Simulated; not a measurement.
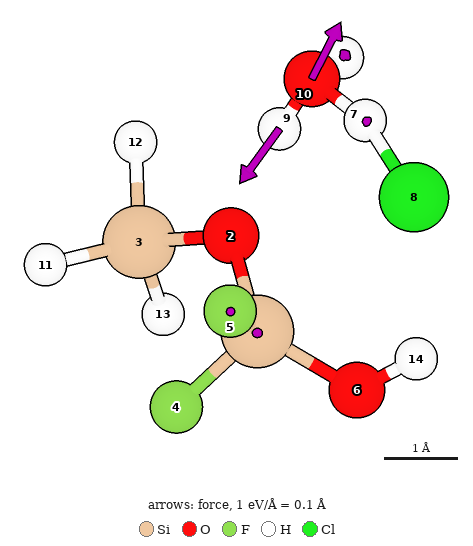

Starting geometry of Si2H7O3ClF2 (started from a transition state, displaced along its imaginary mode) with the computed forces as purple arrows. A ball-and-stick model, seen at a tilt.

Computed with RKS PBE0-D4/def2-TZVP.

Input file:
```yaml
crystal:
  periodic: [false, false, false]
  atoms:
    - {symbol: Si, position_ang: [-1.410538, 0.386942, 0.149204]}
    - {symbol: O, position_ang: [0.115223, 0.088385, -0.383920]}
    - {symbol: Si, position_ang: [0.407856, -0.009456, -2.031193]}
    - {symbol: F, position_ang: [-2.198719, 0.530079, -1.232299]}
    - {symbol: F, position_ang: [-1.489378, 1.844578, 0.800001]}
    - {symbol: O, position_ang: [-2.229085, -0.788367, 0.886823]}
    - {symbol: H, position_ang: [1.247668, -0.040833, 1.973464]}
    - {symbol: Cl, position_ang: [-0.047595, 0.097306, 2.796752]}
    - {symbol: H, position_ang: [1.459418, -0.053139, 0.490544]}
    - {symbol: O, position_ang: [2.027731, -0.042189, 1.123958]}
    - {symbol: H, position_ang: [0.044796, 1.250227, -2.721799]}
    - {symbol: H, position_ang: [1.877547, -0.234161, -2.115129]}
    - {symbol: H, position_ang: [-0.319498, -1.172856, -2.590923]}
    - {symbol: H, position_ang: [-1.954387, -0.992370, 1.791716]}
    - {symbol: H, position_ang: [2.468861, -0.864147, 1.062902]}
basis:
  gaussian: {orbitals: def2-TZVP}
hamiltonian: {xc: pbe0, dispersion: d4}
relax: {f_tol: 0.005, max_steps: 200}
```

Command:
```bash
dft run in.yaml --threads 4 --pin off --events-out ev --progress --plain --max-ram 66560MiB --backend cuda --devices 0, --max-vram 37GiB
```

### Is this structure relaxed? If not, where do the atoms go?

It isn't relaxed: the largest force vector, on H9, is 9.74 eV/Å. The final displacements have little in common with the starting forces (cosine between the two patterns 0.04). The largest move after the best rigid fit is that of F4, 1.89 Å. Largest moves by element: F 1.89 Å, H 1.67 Å, Cl 1.24 Å, O 0.88 Å, Si 0.66 Å. Among the contacts that change: Si1–Cl8 2.992 → 4.082 Å, H7–O10 1.153 → 1.611 Å, H7–Cl8 1.541 → 1.340 Å, H9–O10 0.851 → 0.972 Å. Bonds break: H7–O10 (1.15 → 1.61 Å). Among the angles between lasting bonds that change: Si1–O2–Si3 119.4° → 135.7°, O2–Si1–F4 101.2° → 108.9°, O2–Si1–O6 119.2° → 111.9°. Among other motions, groups turn about Si1–O2 by about 80°, O2–Si3 by about 25°. The energy falls by 122.8 kJ/mol in 68 accepted moves (73 points after the start). The largest force component goes from 7.4 to 0.004 eV/Å. The line search rejected the trial steps at points 6, 23, 27, 47, 58 of the run, counted from 0. The run took about 140 s of wall time on a shared GPU.

Hardware used: one NVIDIA H100 GPU, with 4 threads of AMD EPYC 7R13. The host and GPU were shared, and the program was a development build.
